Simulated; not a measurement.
# Cl: one candidate of a structure search

The task: take a trial cell of Cl to zero force and stress.

Program: an electronic-structure code. Level of theory: DFT PBE, scalar-relativistic, plane waves, PAW. These are calculated values, not measurements.

## 1. The structure to begin with

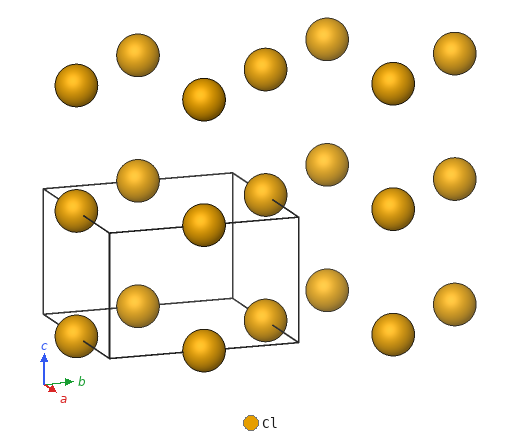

The starting structure, seen slightly off an axis (chlorine amber). 1×2×2 cells are drawn. Atoms on the faces are drawn again on the opposite ones. The cell drawn here is the conventional one.

Coordinates:

```cif
data_structure
_symmetry_space_group_name_H-M 'Cmmm'
_symmetry_Int_Tables_number 65
_cell_length_a 4.3950
_cell_length_b 4.4645
_cell_length_c 2.8732
_cell_angle_alpha 90.000
_cell_angle_beta 90.000
_cell_angle_gamma 90.000
_cell_volume 56.38
loop_
_atom_site_label
_atom_site_type_symbol
_atom_site_symmetry_multiplicity
_atom_site_Wyckoff_symbol
_atom_site_fract_x
_atom_site_fract_y
_atom_site_fract_z
_atom_site_occupancy
Cl1 Cl 2 b 0.50000 0.00000 0.00000 1
```

The cell is invented: random cell by space group and Wyckoff sites (Cmmm, No. 65). Lengths come from tabulated atomic sizes and are only a guess.

## 2. Probe: one point on a coarse mesh

input.yaml

```yaml
crystal:
  lattice:
    - [2.19749925, -2.23227172, 0.0]
    - [2.19749925, 2.23227172, 0.0]
    - [0.0, 0.0, 2.87315022]
  atoms:
    - { symbol: Cl, position: [0.5, 0.5, 0.0] }
basis:
  ecutwfc: 420
kpoints:
  mp_grid: { grid: [6, 6, 6] }
hamiltonian:
  xc: pbe
scf:
  occupations: { method: gaussian, width: 0.1 }
  lower_state_search: "off"
output:
  forces: true
  stress: true
  eigenvalues: true
```

Started as:

```sh
dft run input.yaml --threads 1 --pin off --max-ram 2560MiB --backend cpu --events-out ev --progress --plain --runs-dir out
```

Output:

```text
[... 29 lines left out ...]
SCF 1 converged in 6 iterations: F = -1078.822804 eV  dr2 = 1.75e-9
SCF converged after 6 iterations
Free energy (F): -1078.822804 eV
Harris-Foulkes:  -1078.822804 eV  (|F-HF|=1.01e-10)
Internal energy: -1078.813125 eV  (E = F + TS)
E sigma→0 (E₀):  -1078.817965 eV
Entropy (-TS):   -0.009678 eV (-9.678 meV/atom)
Fermi energy:    0.322089 eV
--- Per-component energies (eV) ---
  E_band       = -32.565349
  E_kinetic    = 156.987587
  E_local      = -242.627535  (includes V_loc(G=0)·N_el)
  E_nonlocal   = 28.597837
  E_hartree    = 69.793835
  E_xc         = -104.827546
  E_vxc        = -118.918127  (∫ρ·V_xc dr)
  E_paw        = -658.656461  (= ΣΔE_a)
  E_vpaw       = 3.806887  (= ΣTr[D̂ρ^β])
  E_aug_tail   = 0.000093  (compensation charges beyond the density's cutoff)
  E_ewald      = -328.080936
  E_smearing   = -0.009678  (= −TS)
  E_closure    = -0.000000  (closes the sum)
  Σ components = -1078.822804   (vs F -1078.822804, Δ=0.00e0)
--- Forces (eV/Å), atoms counted from 1 ---
  atom   1  Cl     0.00000000     0.00000000    -0.00000000
  max |Σ_I F_I| component: 1.47e-30 eV/Å
--- Stress (GPa, compression-positive) ---
       -3.433549      -0.000000       0.000000
       -0.000000      -3.633846      -0.000000
        0.000000      -0.000000      -4.778196
  P = ⅓ Tr σ = -3.9485 GPa (-39.485 kbar)
--- Band table (eV; the first three rows and the last of 52) ---
  k-point 0: bands = ["-14.1715", "0.0965", "0.1270", "1.0809", "8.1714", "10.8986", "11.4704", "18.6156"]
  k-point 1: bands = ["-13.9426", "-0.3710", "0.2460", "0.2756", "8.7960", "11.2384", "13.1509", "17.6247"]
  k-point 2: bands = ["-13.4185", "-2.5844", "0.5690", "0.5966", "10.1850", "12.0805", "14.5190", "15.3029"]
  k-point 51: bands = ["-12.1024", "-2.3441", "-1.4269", "-1.3638", "9.8011", "9.9409", "10.6105", "14.9644"]
```

It took 0.92 s on 1 thread of Intel Xeon at 2.70GHz, shared host; peak memory 0.28 GiB.

Read-out: pressure -3.9 GPa, largest force 0.00 eV/Å, gap on this mesh none (metal). A guess like this is first relaxed loosely on the coarse mesh.

## 3. Coarse relaxation

Changes to input.yaml since step 2:

```diff
@@ -20 +20,6 @@
   eigenvalues: true
+relax:
+  adjacent_minimum: "off"
+  f_tol: 0.04
+  max_steps: 70
+  cell: { stress_tol: 0.4 }
```

Started as:

```sh
dft run input.yaml --threads 1 --pin off --max-ram 2560MiB --backend cpu --events-out ev --progress --plain --runs-dir out
```

Output:

```text
Warning: RAYON_NUM_THREADS=1 ignored (pool sized by the plan → 1); use --threads N
Engine: dft, x86_64-unknown-linux-gnu
Pseudopotentials: kind: paw
Pseudopotential: Cl, paw, valence charge 7, recommended cutoff 420 eV (normal), Cl.paw
Functional definition: PBE
  parameter kappa = 0.804
  parameter beta = 0.06672455060314922
  exchange = pbe_x(kappa = kappa, mu = beta*pi^2/3)
  correlation = pbe_c(beta = beta)
Crystal: 1 atoms, lattice volume = 28.188 Å³
Basis set: ecut = 420 eV, 553 PW (Γ), exchange–correlation on 48×48×40 points (8 copies of the dense FFT grid, shifted against one another)
Bands: 8, of which v1, the nominal top of the filled ones, is band 4 counted from 1 (3 counted from 0)
Symmetry: 8 space group operations
Space group: Cmmm (ITA 65), of the structure as read, at distance tolerance 3.0e-5 Å
k-points: 52 of 216
Non-local potential: Cl, projectors of the file, l = 0: 2, l = 1: 2, l = 2: 2
PAW form: soft (Blöchl's): semilocal exchange-correlation on the pseudo side does not see the compensation charge
PAW one-centre angular grid: Cl, 110 points (default); XC on 64 Gauss nodes
Initial density: superposition of atomic densities (neutral atoms: chi_scale 0, normalization atom), corrected by the library's trained network
Initial wavefunctions: pseudopotential atomic-orbital guess
Functional: x = pbe(κ = 0.804, μ = 0.2195149727645171), c = pbe(β = 0.06672455060314922)
SCF iter   1: F=—  HF=-1078.828261 eV  |F-HF|=—  |Δ(HF+E_count)|=         —  Δρ=1.11e-2  dr2=1.95e-2  ethr=1.77e-3  ⟨swp⟩=7.4  Hψ=3378  notcnv=0
preconditioner: auto → LDOS  [metal: Δε(μ)=0.068 eV  Ē_g=16.282 eV  σ=0.100 eV  W_gap=0.36  n_scr=4 (ndim 8)  ℏωp=18.5 eV  f_vac=0.051  D(μ)=1.82/eV (n_scr^D=18)  β→1.0]
SCF iter   2: F=—  HF=-1078.825396 eV  |F-HF|=—  |Δ(HF+E_count)|=   2.87e-3  Δρ=8.43e-3  dr2=1.09e-2  ethr=2.79e-4  ⟨swp⟩=2.7  Hψ=1077  notcnv=0  defer=5
SCF iter   3: F=—  HF=-1078.822795 eV  |F-HF|=—  |Δ(HF+E_count)|=   2.60e-3  Δρ=2.68e-4  dr2=1.55e-5  ethr=1.56e-4  ⟨swp⟩=1.5  Hψ=447  notcnv=0  defer=5
SCF iter   4: F=—  HF=-1078.822803 eV  |F-HF|=—  |Δ(HF+E_count)|=   7.96e-6  Δρ=9.73e-5  dr2=9.10e-7  ethr=2.22e-7  ⟨swp⟩=2.0  Hψ=582  notcnv=0  defer=5
iter 5 did not close the SCF: its close was put off for the readings that it lacked (scf_convergence_deferred on its scf_iter line)
SCF iter   5: F=-1078.822804 eV  HF=-1078.822804 eV  |F-HF|=3.06e-8  |Δ(HF+E_count)|=   5.74e-7  Δρ=2.31e-5  dr2=5.52e-8  ethr=1.30e-8  ⟨swp⟩=2.1  Hψ=559  notcnv=0  defer=5
SCF iter   6: F=-1078.822804 eV  HF=-1078.822804 eV  |F-HF|=1.00e-10  |Δ(HF+E_count)|=   3.93e-8  Δρ=3.43e-6  dr2=1.75e-9  ethr=7.89e-10  ⟨swp⟩=3.4  Hψ=1633  notcnv=0
SCF 1 converged in 6 iterations: F = -1078.822804 eV  dr2 = 1.75e-9
relax step   1: F+E_penalty+E_count = -1078.82280391 eV  Δ(F+E_penalty+E_count) = +0.000e0 eV  max|allowed force component| = 0.000e0 eV/Å  Δτ_max = 0.0000 Å  P = -3.949 GPa  Ω = 28.188 Å³  (6 SCF iters, dr2 threshold 1.00e-7 eV, accepted)
Crystal: 1 atoms, lattice volume = 25.394 Å³
Basis set: ecut = 420 eV, 489 PW (Γ), exchange–correlation on 48×48×40 points (8 copies of the dense FFT grid, shifted against one another)
Initial density: handed on by an earlier stage of this run
Initial wavefunctions: those handed on with the density
iter 1 solved again at ethr=6.14e-6 eV; its pass at ethr=3.10e-3 eV (dr2=4.30e-4 eV) is discarded
SCF iter   1: F=—  HF=-1078.879935 eV  |F-HF|=—  |Δ(HF+E_count)|=         —  Δρ=1.42e-3  dr2=5.17e-4  ethr=6.14e-6  ⟨swp⟩=2.0  Hψ=3961  notcnv=0
preconditioner: auto → LDOS  [metal: Δε(μ)=0.084 eV  Ē_g=16.623 eV  σ=0.100 eV  W_gap=0.42  n_scr=4 (ndim 8)  ℏωp=19.5 eV  f_vac=0.027  D(μ)=1.64/eV (n_scr^D=18)  β→1.0]
SCF iter   2: F=—  HF=-1078.879872 eV  |F-HF|=—  |Δ(HF+E_count)|=   6.35e-5  Δρ=8.97e-4  dr2=1.08e-4  ethr=6.14e-6  ⟨swp⟩=2.3  Hψ=580  notcnv=0
SCF iter   3: F=—  HF=-1078.879867 eV  |F-HF|=—  |Δ(HF+E_count)|=   4.57e-6  Δρ=1.91e-4  dr2=7.83e-6  ethr=1.54e-6  ⟨swp⟩=2.0  Hψ=530  notcnv=0
SCF iter   4: F=—  HF=-1078.879855 eV  |F-HF|=—  |Δ(HF+E_count)|=   1.18e-5  Δρ=3.54e-5  dr2=3.83e-7  ethr=1.12e-7  ⟨swp⟩=2.0  Hψ=573  notcnv=0
SCF iter   5: F=-1078.879855 eV  HF=-1078.879855 eV  |F-HF|=3.23e-9  |Δ(HF+E_count)|=   1.91e-8  Δρ=3.91e-6  dr2=3.63e-9  ethr=1.43e-9  ⟨swp⟩=5.8  Hψ=2196  notcnv=0
SCF 2 converged in 5 iterations: F = -1078.879855 eV  dr2 = 3.63e-9
relax step   2: F+E_penalty+E_count = -1078.87985547 eV  Δ(F+E_penalty+E_count) = -5.705e-2 eV  max|allowed force component| = 0.000e0 eV/Å  Δτ_max = 0.0000 Å  P = -2.366 GPa  Ω = 25.394 Å³  energy of the carried Pulay correction = +1.326e-5 eV  (5 SCF iters, dr2 threshold 1.00e-7 eV, accepted)
Crystal: 1 atoms, lattice volume = 22.353 Å³
Basis set: ecut = 420 eV, 429 PW (Γ), exchange–correlation on 48×48×40 points (8 copies of the dense FFT grid, shifted against one another)
iter 1 solved again at ethr=2.61e-5 eV; its pass at ethr=3.10e-3 eV (dr2=1.83e-3 eV) is discarded
SCF iter   1: F=—  HF=-1078.897311 eV  |F-HF|=—  |Δ(HF+E_count)|=         —  Δρ=3.33e-3  dr2=1.82e-3  ethr=2.61e-5  ⟨swp⟩=1.8  Hψ=4103  notcnv=0
preconditioner: auto → LDOS  [metal: Δε(μ)=0.048 eV  Ē_g=17.158 eV  σ=0.100 eV  W_gap=0.25  n_scr=4 (ndim 8)  ℏωp=20.8 eV  f_vac=0.013  D(μ)=1.13/eV (n_scr^D=6)  β→1.0]
SCF iter   2: F=—  HF=-1078.896985 eV  |F-HF|=—  |Δ(HF+E_count)|=   3.26e-4  Δρ=1.51e-3  dr2=2.95e-4  ethr=2.60e-5  ⟨swp⟩=2.4  Hψ=603  notcnv=0
SCF iter   3: F=—  HF=-1078.896940 eV  |F-HF|=—  |Δ(HF+E_count)|=   4.42e-5  Δρ=2.81e-4  dr2=1.15e-5  ethr=4.22e-6  ⟨swp⟩=2.0  Hψ=568  notcnv=0
SCF iter   4: F=—  HF=-1078.896933 eV  |F-HF|=—  |Δ(HF+E_count)|=   7.14e-6  Δρ=3.61e-5  dr2=2.98e-7  ethr=1.64e-7  ⟨swp⟩=2.0  Hψ=590  notcnv=0
SCF iter   5: F=-1078.896933 eV  HF=-1078.896933 eV  |F-HF|=7.37e-9  |Δ(HF+E_count)|=   9.33e-8  Δρ=3.99e-6  dr2=1.54e-9  ethr=1.43e-9  ⟨swp⟩=5.7  Hψ=2179  notcnv=0
SCF 3 converged in 5 iterations: F = -1078.896933 eV  dr2 = 1.54e-9
relax step   3: F+E_penalty+E_count = -1078.89693339 eV  Δ(F+E_penalty+E_count) = -1.708e-2 eV  max|allowed force component| = 0.000e0 eV/Å  Δτ_max = 0.0000 Å  P = +1.397 GPa  Ω = 22.353 Å³  energy of the carried Pulay correction = +2.899e-5 eV  (5 SCF iters, dr2 threshold 1.00e-7 eV, accepted)
Crystal: 1 atoms, lattice volume = 23.018 Å³
Basis set: ecut = 420 eV, 461 PW (Γ), exchange–correlation on 48×48×40 points (8 copies of the dense FFT grid, shifted against one another)
iter 1 solved again at ethr=1.78e-5 eV; its pass at ethr=3.10e-3 eV (dr2=1.25e-3 eV) is discarded
SCF iter   1: F=—  HF=-1078.903624 eV  |F-HF|=—  |Δ(HF+E_count)|=         —  Δρ=2.84e-3  dr2=1.17e-3  ethr=1.78e-5  ⟨swp⟩=1.3  Hψ=3755  notcnv=0
preconditioner: auto → LDOS  [metal: Δε(μ)=0.038 eV  Ē_g=17.011 eV  σ=0.100 eV  W_gap=0.21  n_scr=4 (ndim 8)  ℏωp=20.5 eV  f_vac=0.022  D(μ)=1.04/eV (n_scr^D=6)  β→1.0]
SCF iter   2: F=—  HF=-1078.903319 eV  |F-HF|=—  |Δ(HF+E_count)|=   3.06e-4  Δρ=1.57e-3  dr2=3.15e-4  ethr=1.67e-5  ⟨swp⟩=2.4  Hψ=560  notcnv=0
SCF iter   3: F=—  HF=-1078.903237 eV  |F-HF|=—  |Δ(HF+E_count)|=   8.14e-5  Δρ=9.44e-5  dr2=1.77e-6  ethr=4.51e-6  ⟨swp⟩=1.9  Hψ=532  notcnv=0
SCF iter   4: F=—  HF=-1078.903227 eV  |F-HF|=—  |Δ(HF+E_count)|=   9.89e-6  Δρ=1.32e-5  dr2=3.35e-8  ethr=1.43e-9  ⟨swp⟩=6.2  Hψ=2250  notcnv=0
SCF iter   5: F=-1078.903227 eV  HF=-1078.903227 eV  |F-HF|=6.84e-10  |Δ(HF+E_count)|=   2.23e-8  Δρ=2.02e-6  dr2=3.55e-10  ethr=4.78e-10  ⟨swp⟩=2.2  Hψ=1370  notcnv=0
SCF 4 converged in 5 iterations: F = -1078.903227 eV  dr2 = 3.55e-10
relax step   4: F+E_penalty+E_count = -1078.90322742 eV  Δ(F+E_penalty+E_count) = -6.294e-3 eV  max|allowed force component| = 0.000e0 eV/Å  Δτ_max = 0.0000 Å  P = +0.098 GPa  Ω = 23.018 Å³  energy of the carried Pulay correction = +2.499e-5 eV  (5 SCF iters, dr2 threshold 1.00e-7 eV, accepted)
Crystal: 1 atoms, lattice volume = 23.045 Å³
iter 1 solved again at ethr=4.24e-5 eV; its pass at ethr=3.10e-3 eV (dr2=2.96e-3 eV) is discarded
SCF iter   1: F=—  HF=-1078.909600 eV  |F-HF|=—  |Δ(HF+E_count)|=         —  Δρ=4.72e-3  dr2=2.86e-3  ethr=4.24e-5  ⟨swp⟩=1.6  Hψ=4049  notcnv=0
preconditioner: auto → none  [metal: Δε(μ)=0.050 eV  Ē_g=17.018 eV  σ=0.100 eV  W_gap=0.27  n_scr=6 (ndim 8)  ℏωp=20.5 eV  f_vac=0.020  D(μ)=0.52/eV (n_scr^D=0)]
SCF iter   2: F=—  HF=-1078.908624 eV  |F-HF|=—  |Δ(HF+E_count)|=   9.76e-4  Δρ=1.48e-3  dr2=2.44e-4  ethr=4.09e-5  ⟨swp⟩=1.5  Hψ=478  notcnv=0
SCF iter   3: F=—  HF=-1078.908570 eV  |F-HF|=—  |Δ(HF+E_count)|=   5.40e-5  Δρ=1.20e-4  dr2=1.92e-6  ethr=3.48e-6  ⟨swp⟩=2.2  Hψ=567  notcnv=0
SCF iter   4: F=—  HF=-1078.908560 eV  |F-HF|=—  |Δ(HF+E_count)|=   9.74e-6  Δρ=4.60e-5  dr2=3.11e-7  ethr=1.43e-9  ⟨swp⟩=6.5  Hψ=2266  notcnv=0
SCF iter   5: F=-1078.908560 eV  HF=-1078.908560 eV  |F-HF|=1.02e-8  |Δ(HF+E_count)|=   8.75e-8  Δρ=1.01e-5  dr2=1.74e-8  ethr=1.43e-9  ⟨swp⟩=5.2  Hψ=1799  notcnv=0
SCF 5 converged in 5 iterations: F = -1078.908560 eV  dr2 = 1.74e-8
relax step   5: F+E_penalty+E_count = -1078.90856004 eV  Δ(F+E_penalty+E_count) = -5.333e-3 eV  max|allowed force component| = 0.000e0 eV/Å  Δτ_max = 0.0000 Å  P = -0.154 GPa  Ω = 23.045 Å³  energy of the carried Pulay correction = +2.375e-5 eV  (5 SCF iters, dr2 threshold 1.00e-7 eV, accepted)
Basis set: ecut = 420 eV, 461 PW (Γ), exchange–correlation on 40×40×40 points (8 copies of the dense FFT grid, shifted against one another)
Initial wavefunctions: pseudopotential atomic-orbital guess (no wavefunctions were taken with the density)
iter 1 solved again at ethr=1.85e-7 eV; its pass at ethr=3.10e-3 eV (dr2=1.30e-5 eV) is discarded
SCF iter   1: F=—  HF=-1078.908566 eV  |F-HF|=—  |Δ(HF+E_count)|=         —  Δρ=2.38e-5  dr2=2.86e-8  ethr=1.85e-7  ⟨swp⟩=3.0  Hψ=4556  notcnv=0
preconditioner: auto → none  [metal: Δε(μ)=0.045 eV  Ē_g=17.020 eV  σ=0.100 eV  W_gap=0.25  n_scr=6 (ndim 8)  ℏωp=20.5 eV  f_vac=0.021  D(μ)=0.51/eV (n_scr^D=0)]
SCF iter   2: F=—  HF=-1078.908537 eV  |F-HF|=—  |Δ(HF+E_count)|=   2.94e-5  Δρ=1.11e-5  dr2=3.36e-9  ethr=4.09e-10  ⟨swp⟩=2.1  Hψ=600  notcnv=0
SCF iter   3: F=-1078.908537 eV  HF=-1078.908537 eV  |F-HF|=1.24e-9  |Δ(HF+E_count)|=   1.69e-8  Δρ=2.68e-6  dr2=1.40e-10  ethr=9.14e-12  ⟨swp⟩=5.9  Hψ=1894  notcnv=0
SCF 6 converged in 3 iterations: F = -1078.908537 eV  dr2 = 1.40e-10
relax step   6: F+E_penalty+E_count = -1078.90853658 eV  Δ(F+E_penalty+E_count) = +2.346e-5 eV  max|allowed force component| = 0.000e0 eV/Å  Δτ_max = 0.0000 Å  P = -0.153 GPa  Ω = 23.045 Å³  stress off target by 1.82e-1 GPa  SCF on the basis re-selected at this cell (its energy is not comparable with the rows above)  (3 SCF iters)
basis re-selected at this cell: Δ(F+E_penalty+E_count) = +2.346e-5 eV, ΔP = +0.000 GPa vs the last step (what re-selecting the basis moved, of the pressure what is left beyond the Pulay correction that the steps carried, after the strain that the cell walked since its last selection, with what the two solves' SCF thresholds leave and, on support functions, any second-order correction that the steps lacked; it is no measure of the basis error at this ecutwfc). The dense FFT grid was sized anew with the basis: this SCF ran on 20×20×20 points, the steps before it on 24×24×20, so part of this shift can come from that change (see relax.cell in the input reference). This SCF's stress stands 1.82e-1 GPa from its target on what of the cell is left free (relax.cell.stress_tol is 4.00e-1 GPa) and its largest allowed force component is 0.00e0 eV/Å (relax.f_tol is 4.00e-2 eV/Å): within both
SCF converged after 3 iterations
Free energy (F): -1078.908537 eV
Harris-Foulkes:  -1078.908537 eV  (|F-HF|=1.24e-9)
Internal energy: -1078.906002 eV  (E = F + TS)
E sigma→0 (E₀):  -1078.907269 eV
Entropy (-TS):   -0.002535 eV (-2.535 meV/atom)
Fermi energy:    2.723103 eV
--- Per-component energies (eV) ---
  E_band       = -20.719582
  E_kinetic    = 158.204598
  E_local      = -208.226097  (includes V_loc(G=0)·N_el)
  E_nonlocal   = 28.690480
  E_hartree    = 58.329619
  E_xc         = -105.564474
  E_vxc        = -119.940028  (∫ρ·V_xc dr)
  E_paw        = -658.596070  (= ΣΔE_a)
  E_vpaw       = 3.892175  (= ΣTr[D̂ρ^β])
  E_aug_tail   = 0.000094  (compensation charges beyond the density's cutoff)
  E_ewald      = -351.744152
  E_smearing   = -0.002535  (= −TS)
  E_closure    = -0.000000  (closes the sum)
  Σ components = -1078.908537   (vs F -1078.908537, Δ=0.00e0)
--- Forces (eV/Å), atoms counted from 1 ---
  atom   1  Cl     0.00000000     0.00000000     0.00000000
  max |Σ_I F_I| component: 7.89e-31 eV/Å
--- Stress (GPa, compression-positive) ---
       -0.160392      -0.000000       0.000000
        0.000000      -0.181755       0.000000
        0.000000       0.000000      -0.118074
  P = ⅓ Tr σ = -0.1534 GPa (-1.534 kbar)
--- Band table (eV; the first three rows and the last of 52) ---
  k-point 0: bands = ["-12.9890", "2.6923", "2.7376", "2.7521", "11.1204", "12.8349", "12.8530", "22.3668"]
  k-point 1: bands = ["-12.7495", "1.1170", "2.8780", "2.8923", "11.9116", "13.1470", "14.5505", "20.6436"]
  k-point 2: bands = ["-12.1984", "-1.2332", "3.1795", "3.1931", "13.2516", "13.8438", "16.8136", "18.4435"]
  k-point 51: bands = ["-9.8040", "-0.1885", "-0.1578", "-0.1269", "11.6709", "11.6794", "11.7340", "17.2077"]
--- Relaxed structure (5 steps of the walk, 5 accepted, 1 SCFs on fresh bases) ---
  F+E_penalty+E_count = -1078.90853658 eV   max|allowed force component| = 0.000e0 eV/Å   (the final SCF, on the basis selected at the relaxed cell)
  cell:  # Å, volume = 23.0454 Å³
    - [2.005093018211032, -2.014585428689193, -1.021435604423745e-31]
    - [2.005093018211032, 2.014585428689193, -1.0200229600773364e-31]
    - [-1.3418391951059766e-31, 9.091051457357565e-35, 2.8525509770642836]
  atoms:
    - { symbol: Cl, position: [0.5, 0.5, 5.473822126268817e-48] }
```

Wall time 4.7 s (1 thread of Intel Xeon at 2.70GHz, shared host); peak memory 0.3 GiB.

The steps of the relaxation:

```csv
step,E - E(step 1) (eV/cell),largest force component (eV/Å),pressure (GPa),volume (Å³)
1,0.0000,0.0000,-3.95,28.19
2,-0.0571,0.0000,-2.37,25.39
3,-0.0741,0.0000,1.40,22.35
4,-0.0804,0.0000,0.10,23.02
5,-0.0858,0.0000,-0.15,23.05
6,-0.0857,0.0000,-0.15,23.05
```

Step 1 is the start. Step 6 repeats the geometry before it on a plane-wave basis chosen anew for that cell, so its energy need not be comparable with the rows above.

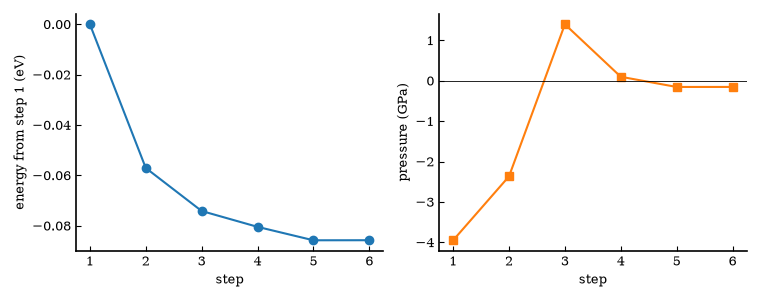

Energy and pressure along the relaxation.

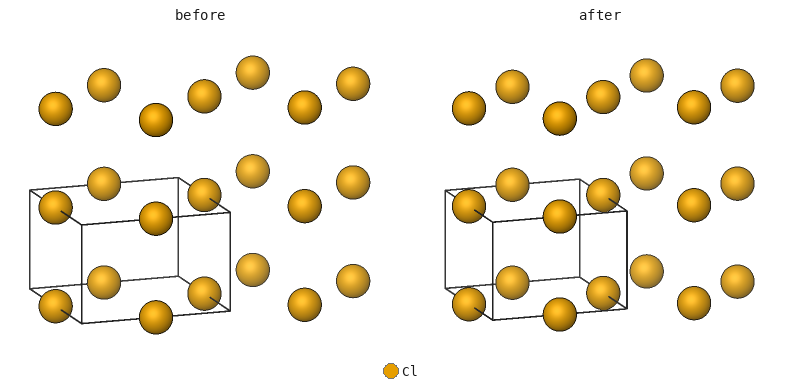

Before and after, at one scale.

Lengths and angles in the start's conventional setting:

|  | before | after | change |
| --- | --- | --- | --- |
| a (Å) | 4.395 | 4.010 | -8.8 % |
| b (Å) | 4.465 | 4.029 | -9.8 % |
| c (Å) | 2.873 | 2.853 | -0.7 % |
| volume (Å³/atom) | 28.19 | 23.05 | -18.2 % |
| shortest distance (Å) | 2.873 | 2.842 | -1.1 % |
| space group (0.01 Å) | Cmmm | Cmmm | same |

Forces and stress were held to the start's 8 operations: a distortion of lower symmetry was not tested.

(Continued in part 2 of 2.)
